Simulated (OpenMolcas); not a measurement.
# BPW91/3-21G (C-PCM dichloroethane) run of SiHSBr (SMILES S[Si]Br), part 2 of 2

OpenMolcas 26.06. Earlier steps stand in the parts before.

**3. The triplet**

File coord.xyz:

```xyz
4

S     -0.103356     0.972121    -0.597486
Si    -0.289806    -0.916361     0.397261
Br     1.886508    -1.115455     1.079900
H     -1.412397     1.007218    -0.918471
```

File run.inp:

```
* BrHSSi Kohn-Sham DFT

&GATEWAY
  Coord = coord.xyz
  Basis = 3-21G
  Group = NoSym
  RF-Input
  PCM-Model
  Solvent=dichloroethane
  Conductor
  End of RF-Input
>>> EXPORT MOLCAS_MAXITER=60
>>> Do While

&SEWARD

&SCF
  UHF
  Spin = 3
  KSDFT = 2
  1.0 GGA_X_B88
  1.0 GGA_C_PW91
  PrOrbitals = 0

&SLAPAF
>>> EndDo
```

Run with:

```
export MOLCAS_MEM=1860
pymolcas run.inp > run.log
```

The log of the run:

```text
--- Start Module: gateway ---

                                              &GATEWAY

                       available to each process: 1.9 GB of memory, 1 thread

++    Symmetry information:
      ---------------------

                    Character Table for C1

                             E
                    a        1  x, y, xy, Rz, z, xz, Ry, yz, Rx, I
--

++    Basis set information:
      ----------------------

      Basis set label: S.3-21G.........

      Electronic valence basis set:
      ------------------
      Associated Effective Charge  16.000000 au
      Associated Actual Charge     16.000000 au
      Nuclear Model: Point charge

      Shell  nPrim  nBasis  Cartesian Spherical Contaminant
         s       9       4        X
         p       6       3        X

      Basis set label: SI.3-21G.........

      Electronic valence basis set:
      ------------------
      Associated Effective Charge  14.000000 au
      Associated Actual Charge     14.000000 au
      Nuclear Model: Point charge

      Shell  nPrim  nBasis  Cartesian Spherical Contaminant
         s       9       4        X
         p       6       3        X

      Basis set label: BR.3-21G.........

      Electronic valence basis set:
      ------------------
      Associated Effective Charge  35.000000 au
      Associated Actual Charge     35.000000 au
      Nuclear Model: Point charge

      Shell  nPrim  nBasis  Cartesian Spherical Contaminant
         s      12       5        X
         p       9       4        X
         d       3       1        X

      Basis set label: H.3-21G.........

      Electronic valence basis set:
      ------------------
      Associated Effective Charge   1.000000 au
      Associated Actual Charge      1.000000 au
      Nuclear Model: Point charge

      Shell  nPrim  nBasis  Cartesian Spherical Contaminant
         s       3       2        X
--

++    Molecular structure info:
      -------------------------

                    ************************************************
                    **** Cartesian Coordinates / bohr, angstrom ****
                    ************************************************

     Center  Label                x              y              z                     x              y              z
        1      S1              -0.195315       1.837042      -1.129085             -0.103356       0.972121      -0.597486
        2      SI2             -0.547654      -1.731671       0.750714             -0.289806      -0.916361       0.397261
        3      BR3              3.564983      -2.107904       2.040715              1.886508      -1.115455       1.079900
        4      H4              -2.669044       1.903366      -1.735659             -1.412397       1.007218      -0.918471

                    ***************************************
                    *    InterNuclear Distances / bohr    *
                    ***************************************

               1 S1            2 SI2           3 BR3           4 H4
    1 S1       0.000000
    2 SI2      4.048890        0.000000
    3 BR3      6.304766        4.326597        0.000000
    4 H4       2.547875        4.888337        8.319518        0.000000

                    *******************************************
                    *    InterNuclear Distances / angstrom    *
                    *******************************************

               1 S1            2 SI2           3 BR3           4 H4
    1 S1       0.000000
    2 SI2      2.142580        0.000000
    3 BR3      3.336339        2.289536        0.000000
    4 H4       1.348277        2.586797        4.402499        0.000000
--

            Nuclear Potential Energy            270.74916046 au

--- Stop Module: gateway /rc=_RC_ALL_IS_WELL_ ---

>>> EXPORT MOLCAS_MAXITER = 60

--- Start Module: seward ---

                                              &SEWARD

                       available to each process: 1.9 GB of memory, 1 thread

               SEWARD will generate:
                  Multipole Moment integrals up to order  2
                  Kinetic Energy integrals
                  Nuclear Attraction integrals (point charge)
                  One-Electron Hamiltonian integrals
                  Velocity integrals
                  Reaction Field integrals (PCM)
                  Orbital angular momentum around (  1.8380  -1.1020   1.0309 )
                  Velocity quadrupole around (  1.8380  -1.1020   1.0309 )
                  Two-Electron Repulsion integrals

                   Integrals are discarded if absolute value <: 1.00E-14
                   Integral cutoff threshold is set to       <: 1.00E-16

            Nuclear Potential Energy            270.74916046 au

      Basis set specifications :
      Symmetry species         a
      Basis functions           51

--- Stop Module: seward /rc=_RC_ALL_IS_WELL_ ---

--- Start Module: scf ---

                                                &SCF

                       available to each process: 1.9 GB of memory, 1 thread

++    Input section:
      --------------

      Header of the integral files:

[... 9 lines left out ...]
      Nuclear repulsion energy =  270.74916046
[... 101 lines left out ...]
       Convergence after  16 Iterations
[... 42 lines left out ...]
      Title: Natural orbitals
[... 186 lines left out ...]
 Convergence criterion on gradient/para.<=: 3.0E-04
[... 19 lines left out ...]
  force constant weighted redundant internal coordinates.
[... 28 lines left out ...]
 Convergence not reached yet!
[... 85 lines left out ...]
 Convergence not reached yet!
[... 67 lines left out ...]
 Convergence not reached yet!
[... 67 lines left out ...]
 Convergence not reached yet!
[... 68 lines left out ...]
 Convergence not reached yet!
[... 69 lines left out ...]
 Convergence not reached yet!
[... 71 lines left out ...]
 Convergence not reached yet!
[... 69 lines left out ...]
 Convergence not reached yet!
[... 69 lines left out ...]
 Convergence not reached yet!
[... 69 lines left out ...]
 Convergence not reached yet!
[... 69 lines left out ...]
 Convergence not reached yet!
[... 69 lines left out ...]
 Convergence not reached yet!
[... 69 lines left out ...]
 Convergence not reached yet!
[... 69 lines left out ...]
 Convergence not reached yet!
[... 69 lines left out ...]
 Convergence not reached yet!
[... 69 lines left out ...]
 Convergence not reached yet!
[... 69 lines left out ...]
 Convergence not reached yet!
[... 69 lines left out ...]
 Convergence not reached yet!
[... 82 lines left out ...]
Iter      Energy       Change     Norm      Max    Element    Max     Element     Final Energy Update Update   Index
[... 69 lines left out ...]
Iter      Energy       Change     Norm      Max    Element    Max     Element     Final Energy Update Update   Index
[... 68 lines left out ...]
Iter      Energy       Change     Norm      Max    Element    Max     Element     Final Energy Update Update   Index
[... 69 lines left out ...]
Iter      Energy       Change     Norm      Max    Element    Max     Element     Final Energy Update Update   Index
[... 69 lines left out ...]
Iter      Energy       Change     Norm      Max    Element    Max     Element     Final Energy Update Update   Index
[... 68 lines left out ...]
Iter      Energy       Change     Norm      Max    Element    Max     Element     Final Energy Update Update   Index
[... 68 lines left out ...]
Iter      Energy       Change     Norm      Max    Element    Max     Element     Final Energy Update Update   Index
[... 69 lines left out ...]
Iter      Energy       Change     Norm      Max    Element    Max     Element     Final Energy Update Update   Index
[... 69 lines left out ...]
Iter      Energy       Change     Norm      Max    Element    Max     Element     Final Energy Update Update   Index
[... 69 lines left out ...]
Iter      Energy       Change     Norm      Max    Element    Max     Element     Final Energy Update Update   Index
[... 23 lines left out ...]
  Geometrical information of the final structure
[... 15 lines left out ...]
 * Nuclear coordinates of the final structure / angstrom *
[... 147 lines left out ...]
                               UHF [...]      iterations: Energy and convergence statistics
[... 18 lines left out ...]
 *                                                       Final Results                                                       *
 *****************************************************************************************************************************

::    Total KS-DFT energy                           -3246.7270261888
      One-electron energy                           -4449.7477228558
      Two-electron energy                            1306.7465981487
      Nuclear repulsion energy                       -103.7259014816
      Kinetic energy (interpolated)                  3250.2154659812
      Virial theorem                                    0.9989267051
      Total spin, S(S+1)                                2.0036282556
      Total spin, S                                     1.0012089314
      Max non-diagonal density matrix element           0.0000016166
      Max non-diagonal Fock matrix element              0.0000001224

      No orbitals printed
      No orbitals printed

++    Molecular charges:
      ------------------

      Mulliken charges per centre
      ---------------------------

                            S1                      SI2                     BR3                     H4
                     alpha        beta       alpha        beta       alpha        beta       alpha        beta
      Total        8.3182      8.1056      7.4651      5.9384     17.7729     17.5416      0.4439      0.4143
      Total             16.4238                 13.4035                 35.3145                  0.8582

      Charge           -0.4238                  0.5965                 -0.3145                  0.1418

      Total electronic charge=   66.000000

      Total            charge=   -0.000000
--

++    Molecular orbitals:
      -------------------

      Title: Natural orbitals

      Molecular orbitals for symmetry species 1: a

          Orbital            1         2         3         4         5         6         7         8         9        10
          Energy         -477.7663  -87.4800  -65.0381  -61.4007  -55.1019  -55.0986  -55.0983   -8.2639   -7.5076   -5.2367
          Occ. No.          2.0000    2.0000    2.0000    2.0000    2.0000    2.0000    2.0000    2.0000    2.0000    2.0000

[... 50 lines of this table left out ...]
       51 H4     *s        -0.0000   -0.0024   -0.0009    0.0001   -0.0002    0.0003   -0.0001    0.0004   -0.0178   -0.0014

          Orbital           11        12        13        14        15        16        17        18        19        20
          Energy           -5.8908   -5.8577   -4.8015   -2.7191   -2.3142   -2.3583   -5.2515   -3.5931   -5.1207   -4.5420
          Occ. No.          2.0000    2.0000    2.0000    2.0000    2.0000    2.0000    2.0000    2.0000    2.0000    2.0000

[... 50 lines of this table left out ...]
       51 H4     *s        -0.0030    0.0044   -0.0024   -0.0018    0.0012   -0.0019    0.0169    0.0069    0.0047   -0.0026

          Orbital           21        22        23        24        25        26        27        28        29        30
          Energy           -3.5209   -3.5761   -4.0543   -3.3964   -0.7162   -0.5527   -0.4208   -0.5295   -0.3246   -0.3961
          Occ. No.          2.0000    2.0000    2.0000    2.0000    2.0000    2.0000    2.0000    2.0000    1.9999    1.9999

[... 50 lines of this table left out ...]
       51 H4     *s        -0.0027   -0.0227    0.0234    0.0199   -0.1871    0.1189    0.0919   -0.0968    0.1529   -0.0204

          Orbital           31        32        33        34        35        36        37        38        39        40
          Energy           -0.3205   -0.2609   -0.1563   -0.1377   -0.0057    0.1052    0.4322    0.1810    0.4331    0.6196
          Occ. No.          1.9998    1.9986    1.0000    1.0000    0.0014    0.0002    0.0001    0.0001    0.0000    0.0000

[... 50 lines of this table left out ...]
       51 H4     *s        -0.0715   -0.0232   -0.0999   -0.1788    0.0187   -0.1743    0.5284    1.0444    0.1887   -0.2291

          Orbital           41        42        43        44        45        46        47        48        49        50
          Energy            0.5858    0.6325    0.4310    0.3971    0.4752    0.5742    0.4999    0.6420    0.5777    0.4953
          Occ. No.          0.0000    0.0000    0.0000    0.0000    0.0000    0.0000    0.0000    0.0000    0.0000    0.0000

[... 50 lines of this table left out ...]
       51 H4     *s         0.2504    0.2562    0.4155    0.2691    0.2387   -0.1315   -0.9709   -1.0185    1.2603    0.5428

          Orbital           51
          Energy           23.4081
          Occ. No.          0.0000

        1 S1     1s         0.0027
        2 S1     2s        -0.0131
        3 S1     3s         0.0930
        4 S1     *s        -0.1575
        5 S1     2px       -0.0064
        6 S1     3px        0.0293
        7 S1     *px       -0.0674
        8 S1     2py       -0.0066
        9 S1     3py        0.0241
       10 S1     *py       -0.0081
       11 S1     2pz       -0.0097
       12 S1     3pz        0.0365
       13 S1     *pz       -0.0834
       14 SI2    1s        -0.0016
       15 SI2    2s        -0.0130
       16 SI2    3s        -0.1554
       17 SI2    *s         0.3704
       18 SI2    2px        0.0066
       19 SI2    3px       -0.0380
       20 SI2    *px        0.2323
       21 SI2    2py        0.0046
       22 SI2    3py       -0.0201
       23 SI2    *py        0.0924
       24 SI2    2pz        0.0031
       25 SI2    3pz       -0.0199
       26 SI2    *pz        0.1360
       27 BR3    1s        -0.1539
       28 BR3    2s         1.0146
       29 BR3    3s        10.8158
       30 BR3    4s         2.3148
       31 BR3    *s        -1.2473
       32 BR3    2px        0.0025
       33 BR3    3px       -0.0071
       34 BR3    4px       -0.0052
       35 BR3    *px        0.1312
       36 BR3    2py        0.0068
       37 BR3    3py       -0.0222
       38 BR3    4py        0.0624
       39 BR3    *py       -0.0482
       40 BR3    2pz       -0.0008
       41 BR3    3pz        0.0035
       42 BR3    4pz       -0.0291
       43 BR3    *pz        0.1203
       44 BR3    0320000   -2.9701
       45 BR3    0310100    0.0001
       46 BR3    0310001   -0.0018
       47 BR3    0300200   -2.9689
       48 BR3    0300101    0.0000
       49 BR3    0300002   -2.9696
       50 H4     1s        -0.0189
       51 H4     *s         0.0340
--

++    Molecular properties:
      ---------------------

      Charge (e):
                      =   -0.0000
      Dipole Moment (debye):
      Origin of the operator (angstrom)=    0.9518   -0.6373    0.5901
                   X= -3.7799E+00               Y= -1.9183E+00               Z=  1.6971E-01           Total=  4.2422E+00
      Quadrupole Moment (debye*angstrom):
      Origin of the operator (angstrom)=    0.9518   -0.6373    0.5901
                  XX= -4.1789E+01              XY=  1.8466E+00              XZ= -1.3456E+00              YY= -4.3697E+01
                  YZ=  4.1193E+00              ZZ= -5.3112E+01
      In traceless form (debye*angstrom)
                  XX=  6.6152E+00              XY=  2.7698E+00              XZ= -2.0184E+00              YY=  3.7538E+00
                  YZ=  6.1790E+00              ZZ= -1.0369E+01
--

--- Stop Module: last_energy /rc=_RC_ALL_IS_WELL_ ---
--- Module last_energy spent 3 seconds ---

>>> END DO

.##################.
.# Happy landing! #.
.##################.

    Timing: Wall=226.23 User=193.69 System=26.10
```

Run time: 3.8 min. Hardware: 1 thread of Intel Xeon Platinum 8488C (Sapphire Rapids), shared host; peak memory 0.39 GiB.

Steps, from the record of the run:

```
step  energy from the first frame kept (eV)  largest force (eV/Å)
   0                                 0.0000                2.7573
   2                                -0.4595                1.0930
   4                                -0.5468                0.2868
   6                                -0.5473                0.2197
   8                                -0.5504                0.0465
  10                                -0.5506                0.0153
  12                                -0.5507                0.0175
  14                                -0.5507                0.0153
  16                                -0.5507                0.0171
  18                                -0.5510                0.0257
  20                                -0.5480                0.1172
  22                                -0.5503                0.0931
  24                                -0.5511                0.1225
  26                                -0.5785                0.2276
  28                                -0.6234                0.5932
  30                                -0.6813                0.1126
  32                                -0.6852                0.0932
  34                                -0.6842                0.0873
  36                                -0.6856                0.0339
  38                                -0.6854                0.0386
  40                                -0.6854                0.0365
  42                                -0.6854                0.0317
  44                                -0.6854                0.0325
```

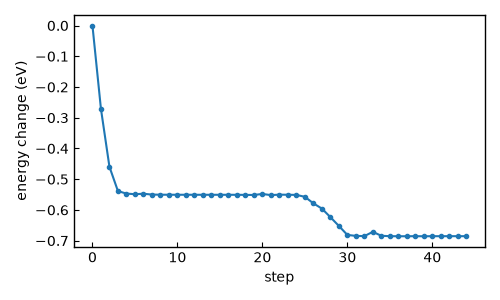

Energy along the run.

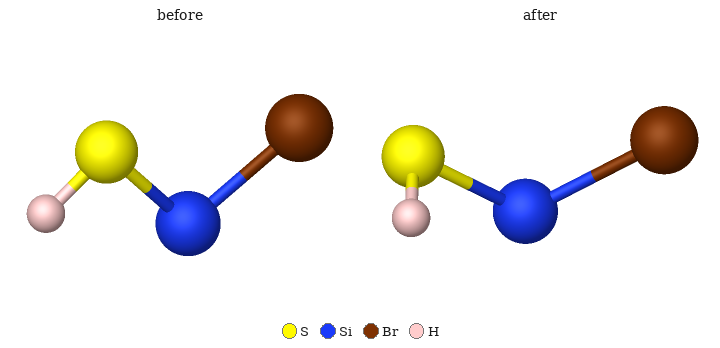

Before and after, at one scale.

After the run. Bond lengths: S1–Si2 2.351 Å, Si2–Br3 2.508 Å, S1–H4 1.394 Å. Angles: S1–Si2–Br3 110.4°, Si2–S1–H4 100.0°.

**4. Summary of results**

This closing draws on all 2 parts.

At BPW91/3-21G (C-PCM dichloroethane):

| quantity | value |
| --- | --- |
| singlet: total energy at the end | -3246.80478 Eh |
| singlet: dipole moment | 8.13 D |
| singlet: HOMO energy | -5.35 eV |
| singlet: LUMO energy | -2.32 eV |
| singlet: HOMO–LUMO gap | 3.03 eV |
| triplet: total energy at the end | -3246.72703 Eh |
| triplet: dipole moment | 4.24 D |
| triplet: HOMO energy (highest over α and β) | -3.71 eV |
| triplet: ⟨S²⟩ | 2.004 |
| adiabatic energy of the triplet above the singlet (no zero-point term) | 2.116 eV |

In words: The adiabatic energy of the triplet above the singlet (no zero-point term) is 2.12 eV (49 kcal/mol). The optimisation (singlet) took 35 steps and changed the energy by -0.773 eV. The optimisation (triplet) took 44 steps and changed the energy by -0.685 eV. Mulliken charges (triplet) run from -0.42 on S1 to +0.60 on Si2; they depend strongly on the basis.
